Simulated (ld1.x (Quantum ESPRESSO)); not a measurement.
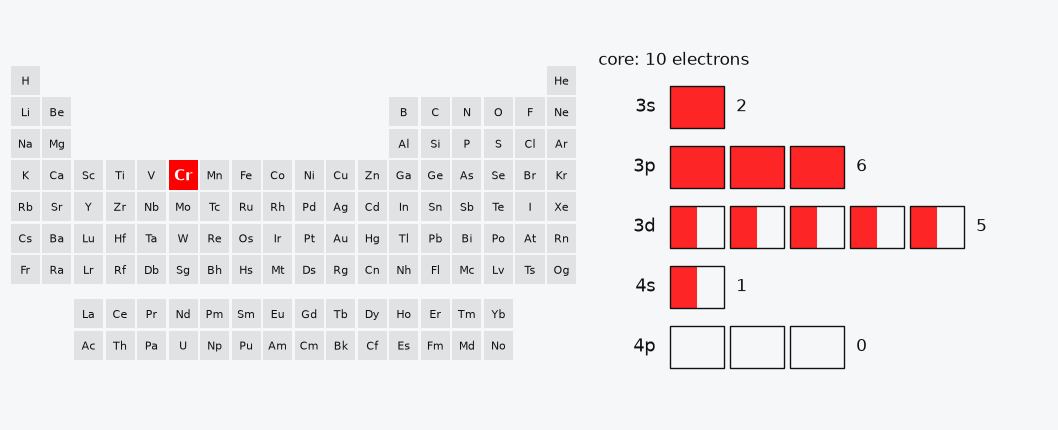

**Figure 1.** Left, the place of chromium in the periodic table; right, the valence shells of the reference configuration: a box for each of the 2l + 1 orbitals, shaded by the share of the shell that is filled, with the electron count at the right.

## Cr: pseudopotential generation (part 1 of 2)

- system: chromium (Cr, Z = 24), core [Ne], reference valence 3s2 3p6 3d5 4s1 4p0, valence charge 14.
- method: PAW potential, PBEsol, fully relativistic, made with ld1.x (Quantum ESPRESSO) 7.5

## Summary

- outcome: generated
- largest excitation error: +34 meV (all-electron minus pseudo) for 3s2 3p6 3d3 4s0 4p0, out of 7 test configurations
- range over which the phases arctan(r u′/u) at the test radius agree within 0.05 rad (a looser test near the poles than one of phase shifts): s: over the whole range computed; p1/2: up to about 1.0 Ry; p3/2: up to about 1.0 Ry; d3/2: over the whole range computed; d5/2: over the whole range computed; f5/2: over the whole range computed; f7/2: over the whole range computed
- hardware: 1 CPU thread, shared host
- wall time: 3.3 s

## Notes

No test for ghost states or cutoffs was run on this potential, so its soundness isn't shown.

## Input
```
 &input
   title='Cr', zed=24., rel=2, dft='PBESOL', iswitch=3,
   config='[Ar] 3d5 4s1 4p0 4f-2', rel_dist='average',
   nld=7, rlderiv=2.15, eminld=-7.0, emaxld=5.0, deld=0.02
 /
 &inputp
   pseudotype=3, lpaw=.true., tm=.true., lloc=-1, rcloc=1.35,
   nlcc=.true., new_core_ps=.true., rcore=1.10,
   which_augfun='BESSEL', rmatch_augfun=1.05,
   file_pseudopw='Cr.UPF', file_wfcaegen='ae.wfc', file_wfcncgen='nc.wfc', file_beta='beta', file_chi='chi', file_wfcusgen='us.wfc'
 /
8
3S  1  0   2.00   0.00  1.60  1.70  0.0
4S  2  0   1.00   0.00  1.60  1.70  0.0
3P  2  1   6.00   0.00  1.35  1.55  0.0
4P  3  1   0.00   0.00  1.35  1.55  0.0
3D  3  2   5.00   0.00  1.50  1.95  0.0
3D  3  2   0.00   3.50  1.50  1.95  0.0
4F  4  3  -2.00   0.35  1.60  1.90  0.0
4F  4  3  -2.00   1.65  1.60  1.90  0.0
 &test
   configts(1)='3s2 3p6 3d5 4s1 4p0'
 /
```

## Input of the test run
```
 &input
   title='Cr', zed=24., rel=2, dft='PBESOL', iswitch=2,
   config='[Ar] 3d5 4s1 4p0 4f-2', rel_dist='average'
 /
 &test
   file_pseudo='Cr.UPF', nconf=8,
   configts(1)='3s2 3p6 3d5 4s1 4p0',
   configts(2)='3s2 3p6 3d5 4s0 4p0',
   configts(3)='3s2 3p6 3d4 4s0 4p0',
   configts(4)='3s2 3p6 3d3 4s0 4p0',
   configts(5)='3s2 3p6 3d5 4s0 4p1',
   configts(6)='3s2 3p6 3d4 4s1 4p0',
   configts(7)='3s1 3p6 3d5 4s1 4p0',
   configts(8)='3s2 3p6 3d6 4s0 4p0'
 /
```

Launched with:
```bash
ld1.x < Cr.in > Cr.out
```

## Output
```
     Program LD1 v.7.5
     --------------------------- All-electron run ----------------------------

     Cr
     dirac relativistic calculation

     atomic number is 24.00
     dft =PBESOL   lsd =0 sic =0 latt =0  beta=0.20 tr2=1.0E-14
     Exchange-correlation= PBESOL
                           (   1   4  10   8   0   0   0)
     mesh =1183 r(mesh) =  99.18097 a.u. xmin = -7.00 dx = 0.01250
     1 Ry =  13.60569312 eV, c = 137.03599908

     n l j   nl                  e(Ry)          e(Ha)          e(eV)
     Spin orbit split results
     1 0 0.5 1S 1( 2.00)      -431.6745      -215.8373     -5873.2312
     2 0 0.5 2S 1( 2.00)       -48.9625       -24.4813      -666.1693
     2 1 0.5 2P 1( 2.00)       -41.5925       -20.7963      -565.8950
     2 1 1.5 2P 1( 4.00)       -40.9579       -20.4790      -557.2609
     3 0 0.5 3S 1( 2.00)        -5.4210        -2.7105       -73.7561
     3 1 0.5 3P 1( 2.00)        -3.3816        -1.6908       -46.0086
     3 1 1.5 3P 1( 4.00)        -3.3067        -1.6534       -44.9900
     3 2 1.5 3D 1( 2.00)        -0.2187        -0.1094        -2.9757
     3 2 2.5 3D 1( 3.00)        -0.2130        -0.1065        -2.8982
     4 0 0.5 4S 1( 1.00)        -0.2951        -0.1476        -4.0151
     4 1 0.5 4P 1( 0.00)        -0.0714        -0.0357        -0.9716
     4 1 1.5 4P 1( 0.00)        -0.0695        -0.0348        -0.9457
     Averaged results
     1 0     1S 1( 2.00)      -431.6745      -215.8373     -5873.2312
     2 0     2S 1( 2.00)       -48.9625       -24.4813      -666.1693
     2 1     2P 1( 6.00)       -41.1695       -20.5847      -560.1389
     3 0     3S 1( 2.00)        -5.4210        -2.7105       -73.7561
     3 1     3P 1( 6.00)        -3.3317        -1.6658       -45.3295
     3 2     3D 1( 5.00)        -0.2153        -0.1076        -2.9292
     4 0     4S 1( 1.00)        -0.2951        -0.1476        -4.0151
     4 1     4P 1( 0.00)        -0.0701        -0.0351        -0.9543

     final scf error:  1.3E-15 reached in  27 iterations

     Etot =   -2098.937804 Ry,   -1049.468902 Ha,  -28557.503650 eV

     Ekin =    2123.307821 Ry,    1061.653910 Ha,   28889.074612 eV
     Encl =   -5014.960203 Ry,   -2507.480101 Ha,  -68232.009541 eV
     Eh   =     887.790728 Ry,     443.895364 Ha,   12079.008206 eV
     Exc  =     -95.076151 Ry,     -47.538075 Ha,   -1293.576928 eV

     normalization and overlap integrals

     s(1S/1S) =  1.000000  <r> =   0.0636  <r2> =    0.0054  r(max) =   0.0417
     s(2S/2S) =  1.000000  <r> =   0.2932  <r2> =    0.1017  r(max) =   0.2428
     s(2P/2P) =  1.000000  <r> =   0.2581  <r2> =    0.0821  r(max) =   0.1963
     s(2P/2P) =  1.000000  <r> =   0.2609  <r2> =    0.0838  r(max) =   0.1988
     s(3S/3S) =  1.000000  <r> =   0.9026  <r2> =    0.9420  r(max) =   0.7764
     s(3P/3P) =  1.000000  <r> =   0.9605  <r2> =    1.0915  r(max) =   0.7961
     s(3P/3P) =  1.000000  <r> =   0.9697  <r2> =    1.1126  r(max) =   0.7961
     s(3D/3D) =  1.000000  <r> =   1.5080  <r2> =    3.2808  r(max) =   0.8369
     s(3D/3D) =  1.000000  <r> =   1.5197  <r2> =    3.3385  r(max) =   0.8369
     s(4S/4S) =  1.000000  <r> =   3.4164  <r2> =   13.6179  r(max) =   2.7441
     s(4P/4P) =  1.000000  <r> =   5.1622  <r2> =   32.2305  r(max) =   3.8457
     s(4P/4P) =  1.000000  <r> =   5.2168  <r2> =   32.9157  r(max) =   3.8940

     ------------------------ End of All-electron run ------------------------

     --------------------- Generating PAW atomic setup --------------------

      Generating local potential from pseudized AE potential:
      Matching radius rcloc =   1.3500

      Local pseudo, rcloc= 1.346 Estimated cut-off energy=    13.73 Ry

      Computing core charge for nlcc:

       r > 1.10 : true rho core
      Core charge pseudized with two Bessel functions
      Integrated core pseudo-charge :   0.07

     Fully relativistic calculation: |psi|^2

     Wfc 3S LC norm =  0.99972028 SC norm =  0.00027963 missing  0.00000009
     Speed at rcutus      0.607 a.u.,  v/c =  0.004430,  (v/c)^2 = -0.00001962

     Wfc 4S LC norm =  0.99997743 SC norm =  0.00002003 missing  0.00000254
     Speed at rcutus      0.498 a.u.,  v/c =  0.003636,  (v/c)^2 =  0.00001322

     Wfc 3P LC norm =  0.99975702 SC norm =  0.00024288 missing  0.00000010
     Speed at rcutus      0.464 a.u.,  v/c =  0.003389,  (v/c)^2 = -0.00001149

     Wfc 3P LC norm =  0.99976071 SC norm =  0.00023895 missing  0.00000035
     Speed at rcutus      0.452 a.u.,  v/c =  0.003295,  (v/c)^2 = -0.00001086

     Wfc 4P LC norm =  0.99999023 SC norm =  0.00000877 missing  0.00000100
     Speed at rcutus      0.191 a.u.,  v/c =  0.001395,  (v/c)^2 =  0.00000195

     Wfc 4P LC norm =  0.99999042 SC norm =  0.00000661 missing  0.00000296
     Speed at rcutus      0.181 a.u.,  v/c =  0.001324,  (v/c)^2 =  0.00000175

     Wfc 3D LC norm =  0.99987460 SC norm =  0.00012535 missing  0.00000005
     Speed at rcutus      0.554 a.u.,  v/c =  0.004045,  (v/c)^2 =  0.00001636

     Wfc 3D LC norm =  0.99987574 SC norm =  0.00012025 missing  0.00000401
     Speed at rcutus      0.557 a.u.,  v/c =  0.004064,  (v/c)^2 =  0.00001652
      Wfc-us  3S rcutus= 1.685  Estimated cut-off energy=    19.56 Ry
      Wfc-us  4S rcutus= 1.685  Estimated cut-off energy=    40.38 Ry
      Wfc-us  3P rcutus= 1.564  Estimated cut-off energy=    34.35 Ry
      Wfc-us  3P rcutus= 1.564  Estimated cut-off energy=    34.29 Ry
      Wfc-us  4P rcutus= 1.564  Estimated cut-off energy=    63.84 Ry
      Wfc-us  4P rcutus= 1.564  Estimated cut-off energy=    63.56 Ry
      Wfc-us  3D rcutus= 1.958  Estimated cut-off energy=    30.12 Ry
      Wfc-us  3D rcutus= 1.958  Estimated cut-off energy=    30.11 Ry
      Wfc-us  3D rcutus= 1.958  Estimated cut-off energy=    28.15 Ry
      Wfc-us  3D rcutus= 1.958  Estimated cut-off energy=    28.13 Ry
      Wfc-us  4F rcutus= 1.910  Estimated cut-off energy=    38.15 Ry
      Wfc-us  4F rcutus= 1.910  Estimated cut-off energy=    38.15 Ry
      Wfc-us  4F rcutus= 1.910  Estimated cut-off energy=    39.16 Ry
      Wfc-us  4F rcutus= 1.910  Estimated cut-off energy=    39.16 Ry

     Required augmentation: BESSEL   radius:    1.050000
     Suggested rho cutoff for augmentation: 137.27 Ry

     Estimated PAW energy = -245.384373 Ryd

     The PAW screened D coefficients
     2.06087     2.88536     0.00000     0.00000     0.00000     0.00000
     0.00000     0.00000     0.00000     0.00000     0.00000     0.00000
     0.00000     0.00000
     2.88536     1.47032     0.00000     0.00000     0.00000     0.00000
     0.00000     0.00000     0.00000     0.00000     0.00000     0.00000
     0.00000     0.00000
     0.00000     0.00000    -1.57114     0.00000     0.05842     0.00000
     0.00000     0.00000     0.00000     0.00000     0.00000     0.00000
     0.00000     0.00000
     0.00000     0.00000     0.00000    -1.46628     0.00000     0.05627
     0.00000     0.00000     0.00000     0.00000     0.00000     0.00000
     0.00000     0.00000
     0.00000     0.00000     0.05842     0.00000    -0.05498     0.00000
     0.00000     0.00000     0.00000     0.00000     0.00000     0.00000
     0.00000     0.00000
     0.00000     0.00000     0.00000     0.05627     0.00000    -0.04651
     0.00000     0.00000     0.00000     0.00000     0.00000     0.00000
     0.00000     0.00000
     0.00000     0.00000     0.00000     0.00000     0.00000     0.00000
    -0.63204     0.00000     0.16498     0.00000     0.00000     0.00000
     0.00000     0.00000
     0.00000     0.00000     0.00000     0.00000     0.00000     0.00000
     0.00000    -0.62525     0.00000     0.16348     0.00000     0.00000
     0.00000     0.00000
     0.00000     0.00000     0.00000     0.00000     0.00000     0.00000
     0.16498     0.00000     0.62918     0.00000     0.00000     0.00000
     0.00000     0.00000
     0.00000     0.00000     0.00000     0.00000     0.00000     0.00000
     0.00000     0.16348     0.00000     0.63011     0.00000     0.00000
     0.00000     0.00000
     0.00000     0.00000     0.00000     0.00000     0.00000     0.00000
     0.00000     0.00000     0.00000     0.00000    -0.00859     0.00000
    -0.01143     0.00000
     0.00000     0.00000     0.00000     0.00000     0.00000     0.00000
     0.00000     0.00000     0.00000     0.00000     0.00000    -0.00854
     0.00000    -0.01137
     0.00000     0.00000     0.00000     0.00000     0.00000     0.00000
     0.00000     0.00000     0.00000     0.00000    -0.01143     0.00000
    -0.01219     0.00000
     0.00000     0.00000     0.00000     0.00000     0.00000     0.00000
     0.00000     0.00000     0.00000     0.00000     0.00000    -0.01137
     0.00000    -0.01220

     The PAW descreened D coefficients (US)
     3.63221    -0.58639     0.00000     0.00000     0.00000     0.00000
     0.00000     0.00000     0.00000     0.00000     0.00000     0.00000
     0.00000     0.00000
    -0.58639    -1.13762     0.00000     0.00000     0.00000     0.00000
     0.00000     0.00000     0.00000     0.00000     0.00000     0.00000
     0.00000     0.00000
     0.00000     0.00000     3.42988     0.00000    -0.41503     0.00000
     0.00000     0.00000     0.00000     0.00000     0.00000     0.00000
     0.00000     0.00000
     0.00000     0.00000     0.00000     3.32416     0.00000    -0.36716
     0.00000     0.00000     0.00000     0.00000     0.00000     0.00000
     0.00000     0.00000
     0.00000     0.00000    -0.41503     0.00000    -0.45140     0.00000
     0.00000     0.00000     0.00000     0.00000     0.00000     0.00000
     0.00000     0.00000
     0.00000     0.00000     0.00000    -0.36716     0.00000    -0.40312
     0.00000     0.00000     0.00000     0.00000     0.00000     0.00000
     0.00000     0.00000
     0.00000     0.00000     0.00000     0.00000     0.00000     0.00000
     6.98974     0.00000     4.73598     0.00000     0.00000     0.00000
     0.00000     0.00000
     0.00000     0.00000     0.00000     0.00000     0.00000     0.00000
     0.00000     6.92609     0.00000     4.72908     0.00000     0.00000
     0.00000     0.00000
     0.00000     0.00000     0.00000     0.00000     0.00000     0.00000
     4.73598     0.00000     2.49672     0.00000     0.00000     0.00000
     0.00000     0.00000
     0.00000     0.00000     0.00000     0.00000     0.00000     0.00000
     0.00000     4.72908     0.00000     2.51432     0.00000     0.00000
     0.00000     0.00000
     0.00000     0.00000     0.00000     0.00000     0.00000     0.00000
     0.00000     0.00000     0.00000     0.00000    -0.05880     0.00000
    -0.04458     0.00000
     0.00000     0.00000     0.00000     0.00000     0.00000     0.00000
     0.00000     0.00000     0.00000     0.00000     0.00000    -0.06237
     0.00000    -0.04702
     0.00000     0.00000     0.00000     0.00000     0.00000     0.00000
     0.00000     0.00000     0.00000     0.00000    -0.04458     0.00000
    -0.02226     0.00000
     0.00000     0.00000     0.00000     0.00000     0.00000     0.00000
     0.00000     0.00000     0.00000     0.00000     0.00000    -0.04702
     0.00000    -0.02401

     ------------------- End of pseudopotential generation -------------------

     --------------------------- All-electron run ----------------------------

     Cr
     dirac relativistic calculation

     atomic number is 24.00
     dft = SLA  PW   PSX  PSC   lsd =0 sic =0 latt =0  beta=0.20 tr2=1.0E-14
     Exchange-correlation=  SLA  PW   PSX  PSC
                           (   1   4  10   8   0   0   0)
     mesh =1183 r(mesh) =  99.18097 a.u. xmin = -7.00 dx = 0.01250
     1 Ry =  13.60569312 eV, c = 137.03599908

     n l j   nl                  e(Ry)          e(Ha)          e(eV)
     Spin orbit split results
     1 0 0.5 1S 1( 2.00)      -431.6745      -215.8373     -5873.2312
     2 0 0.5 2S 1( 2.00)       -48.9625       -24.4813      -666.1693
     2 1 0.5 2P 1( 2.00)       -41.5925       -20.7963      -565.8950
     2 1 1.5 2P 1( 4.00)       -40.9579       -20.4790      -557.2609
     3 0 0.5 3S 1( 2.00)        -5.4210        -2.7105       -73.7561
     3 1 0.5 3P 1( 2.00)        -3.3816        -1.6908       -46.0086
     3 1 1.5 3P 1( 4.00)        -3.3067        -1.6534       -44.9900
     3 2 1.5 3D 1( 2.00)        -0.2187        -0.1094        -2.9757
     3 2 2.5 3D 1( 3.00)        -0.2130        -0.1065        -2.8982
     4 0 0.5 4S 1( 1.00)        -0.2951        -0.1476        -4.0151
     4 1 0.5 4P 1( 0.00)        -0.0714        -0.0357        -0.9716
     4 1 1.5 4P 1( 0.00)        -0.0695        -0.0348        -0.9457
     Averaged results
     1 0     1S 1( 2.00)      -431.6745      -215.8373     -5873.2312
     2 0     2S 1( 2.00)       -48.9625       -24.4813      -666.1693
     2 1     2P 1( 6.00)       -41.1695       -20.5847      -560.1389
     3 0     3S 1( 2.00)        -5.4210        -2.7105       -73.7561
     3 1     3P 1( 6.00)        -3.3317        -1.6658       -45.3295
     3 2     3D 1( 5.00)        -0.2153        -0.1076        -2.9292
     4 0     4S 1( 1.00)        -0.2951        -0.1476        -4.0151
     4 1     4P 1( 0.00)        -0.0701        -0.0351        -0.9543

     final scf error:  1.3E-15 reached in  27 iterations

     Etot =   -2098.937804 Ry,   -1049.468902 Ha,  -28557.503650 eV

     Ekin =    2123.307821 Ry,    1061.653910 Ha,   28889.074612 eV
     Encl =   -5014.960203 Ry,   -2507.480101 Ha,  -68232.009541 eV
     Eh   =     887.790728 Ry,     443.895364 Ha,   12079.008206 eV
     Exc  =     -95.076151 Ry,     -47.538075 Ha,   -1293.576928 eV

     normalization and overlap integrals

     s(1S/1S) =  1.000000  <r> =   0.0636  <r2> =    0.0054  r(max) =   0.0417
     s(2S/2S) =  1.000000  <r> =   0.2932  <r2> =    0.1017  r(max) =   0.2428
     s(2P/2P) =  1.000000  <r> =   0.2581  <r2> =    0.0821  r(max) =   0.1963
     s(2P/2P) =  1.000000  <r> =   0.2609  <r2> =    0.0838  r(max) =   0.1988
     s(3S/3S) =  1.000000  <r> =   0.9026  <r2> =    0.9420  r(max) =   0.7764
     s(3P/3P) =  1.000000  <r> =   0.9605  <r2> =    1.0915  r(max) =   0.7961
     s(3P/3P) =  1.000000  <r> =   0.9697  <r2> =    1.1126  r(max) =   0.7961
     s(3D/3D) =  1.000000  <r> =   1.5080  <r2> =    3.2808  r(max) =   0.8369
     s(3D/3D) =  1.000000  <r> =   1.5197  <r2> =    3.3385  r(max) =   0.8369
     s(4S/4S) =  1.000000  <r> =   3.4164  <r2> =   13.6179  r(max) =   2.7441
     s(4P/4P) =  1.000000  <r> =   5.1622  <r2> =   32.2305  r(max) =   3.8457
     s(4P/4P) =  1.000000  <r> =   5.2168  <r2> =   32.9157  r(max) =   3.8940

     ------------------------ End of All-electron run ------------------------

     Computing logarithmic derivative in   2.15053
     Computing logarithmic derivative in   2.15053
     Computing the partial wave expansion
     R is outside the sphere for l=    0 j= 0.50
     R is outside the sphere for l=    0 j= 0.50
     R is outside the sphere for l=    1 j= 0.50
     R is outside the sphere for l=    1 j= 0.50
     R is outside the sphere for l=    1 j= 1.50
     R is outside the sphere for l=    1 j= 1.50
     R is outside the sphere for l=    2 j= 1.50
     R is outside the sphere for l=    2 j= 1.50
     R is outside the sphere for l=    2 j= 2.50
     R is outside the sphere for l=    2 j= 2.50
     R is outside the sphere for l=    3 j= 2.50
     R is outside the sphere for l=    3 j= 2.50
     R is outside the sphere for l=    3 j= 3.50
     R is outside the sphere for l=    3 j= 3.50

     ---------------------- Testing the pseudopotential ----------------------

     Cr
     dirac relativistic calculation

     atomic number is 24.00   valence charge is 14.00
     dft = SLA  PW   PSX  PSC   lsd =0 sic =0 latt =0  beta=0.20 tr2=1.0E-14
     mesh =1183 r(mesh) =  99.18097 xmin = -7.00 dx = 0.01250

     n l  j  nl             e AE (Ry)       e PS (Ry)    De AE-PS (Ry)
     1 0 0.5 3S   1( 2.00)       -5.42097       -5.42097        0.00000
     2 1 0.5 3P   1( 2.00)       -3.38157       -3.38157        0.00000
     2 1 1.5 3P   1( 4.00)       -3.30670       -3.30671        0.00000
     3 2 1.5 3D   1( 2.00)       -0.21871       -0.21871        0.00000
     3 2 2.5 3D   1( 3.00)       -0.21302       -0.21302        0.00000
     2 0 0.5 4S   1( 1.00)       -0.29511       -0.29510       -0.00000
     3 1 0.5 4P   1( 0.00)       -0.07141       -0.07141       -0.00000
     3 1 1.5 4P   1( 0.00)       -0.06951       -0.06951       -0.00000

     eps = 5.8E-15  iter =  6

     Etot =   -2098.937804 Ry,   -1049.468902 Ha,  -28557.503650 eV
     Etotps =  -245.384362 Ry,    -122.692181 Ha,   -3338.624320 eV

     Ekin =     200.216307 Ry,     100.108154 Ha,    2724.081638 eV
     Encl =    -497.739331 Ry,    -248.869666 Ha,   -6772.088594 eV
     Ehrt =     147.214833 Ry,      73.607417 Ha,    2002.959846 eV
     Ecxc =     -95.076171 Ry,     -47.538086 Ha,   -1293.577209 eV
     (Ecc =      -0.042078 Ry,      -0.021039 Ha,      -0.572496 eV)

     ---------------------- End of pseudopotential test ----------------------
```

## Output of the test run (extracts)
```
     ---------------------- Testing the pseudopotential ----------------------

     Cr
     dirac relativistic calculation

     atomic number is 24.00   valence charge is 14.00
     dft =SLA  PW   PSX  PSC   lsd =0 sic =0 latt =0  beta=0.20 tr2=1.0E-14
     mesh =1183 r(mesh) =  99.18097 xmin = -7.00 dx = 0.01250

     n l  j  nl             e AE (Ry)       e PS (Ry)    De AE-PS (Ry)
     1 0 0.5 3S   1( 2.00)       -5.42097       -5.42097        0.00000
     2 1 0.5 3P   1( 2.00)       -3.38157       -3.38157        0.00000
     2 1 1.5 3P   1( 4.00)       -3.30670       -3.30671        0.00000
     3 2 1.5 3D   1( 2.00)       -0.21871       -0.21871        0.00000
     3 2 2.5 3D   1( 3.00)       -0.21302       -0.21302        0.00000
     2 0 0.5 4S   1( 1.00)       -0.29511       -0.29510       -0.00000
     3 1 0.5 4P   1( 0.00)       -0.07141       -0.07141       -0.00000
     3 1 1.5 4P   1( 0.00)       -0.06951       -0.06951       -0.00000

     eps = 4.8E-16  iter =  6

     Etot =   -2098.937804 Ry,   -1049.468902 Ha,  -28557.503650 eV
     Etotps =  -245.384360 Ry,    -122.692180 Ha,   -3338.624304 eV

     Ekin =     200.216310 Ry,     100.108155 Ha,    2724.081676 eV
     Encl =    -497.739332 Ry,    -248.869666 Ha,   -6772.088613 eV
     Ehrt =     147.214833 Ry,      73.607417 Ha,    2002.959841 eV
     Ecxc =     -95.076171 Ry,     -47.538086 Ha,   -1293.577209 eV
     (Ecc =      -0.042078 Ry,      -0.021039 Ha,      -0.572496 eV)
```

(Continued in part 2.)
